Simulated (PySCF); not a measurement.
Polarizability calculation of C₂H₅GeN

System: C₂H₅GeN, SMILES [CH3][GeH2][C]#N.
Method: CAM-B3LYP/def2-SVP, RKS (PySCF 2.14.0).

The geometry comes from this level: PBE0-D4/def2-TZVP.

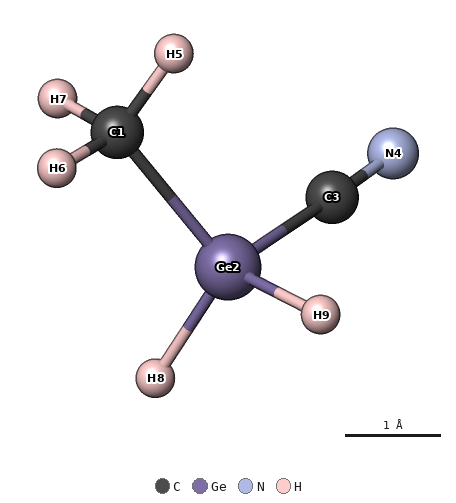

Fig. 1: The structure (ball-and-stick view, seen at an oblique angle; atoms are numbered from 1 in the order of the input). Sticks mark near contacts. Bond lengths as drawn: C–Ge 1.93 to 1.94 Å, C–H 1.09 Å, C–N 1.15 Å and Ge–H 1.53 Å.

**Input file (calc.py)**
```python
# [CH3][GeH2][C]#N
import numpy
from pyscf import gto, dft
from pyscf.prop.polarizability import rks

system = gto.M(
    atom='''
C     -1.261392     1.598330    -1.393862
Ge    -0.251334    -0.654034     1.319974
C      3.002397    -2.054321     0.435204
N      4.941067    -2.860478    -0.137761
H      0.126423     3.104253    -1.612125
H     -3.095371     2.432455    -0.960926
H     -1.400287     0.551800    -3.162268
H     -2.028810    -2.918493     1.635369
H      0.134549     0.712805     3.843892
''',
    verbose=3,
    spin=0,
    charge=0,
    max_memory=1860,
    basis='def2-svp',
    unit='bohr',
)

calc0 = dft.RKS(system, xc='cam-b3lyp')
calc0.grids.level = 2
calc0.conv_tol = 1e-10
calc0.kernel()
if not calc0.converged:
    calc0 = calc0.newton().run(calc0.mo_coeff, calc0.mo_occ)

energy = calc0.e_tot
print('E = %.10f Eh' % energy)
pol = rks.Polarizability(calc0)
alpha = pol.polarizability()
print('isotropic polarizability %.4f bohr^3' % (numpy.trace(alpha) / 3))
alpha_w = pol.polarizability_with_freq(freq=0.0774)
```

Hardware: 1 thread of Arm Neoverse V1, 24 GiB of memory available, shared host.

Run as:
```bash
OMP_NUM_THREADS=1 python calc.py
```

**What the program printed**
```
converged SCF energy = -2210.64485530921
E = -2210.6448553092 Eh
isotropic polarizability 48.6829 bohr^3
```

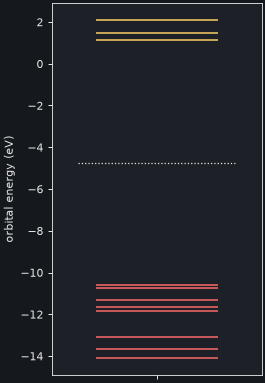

Fig. 2: Orbital energies near the frontier; the dotted line parts filled from empty levels, and levels within 0.02 eV of each other stand side by side. Highest filled −10.61 eV, lowest empty 1.14 eV, 11.75 eV apart.

**Summary**

```csv
quantity,value
outcome,converged
total energy,−2210.644855 hartree
basis functions,99
HOMO,−10.61 eV
LUMO,1.14 eV
dipole moment,4.12 D
wall time,12 min
peak memory,0.53 GiB
```
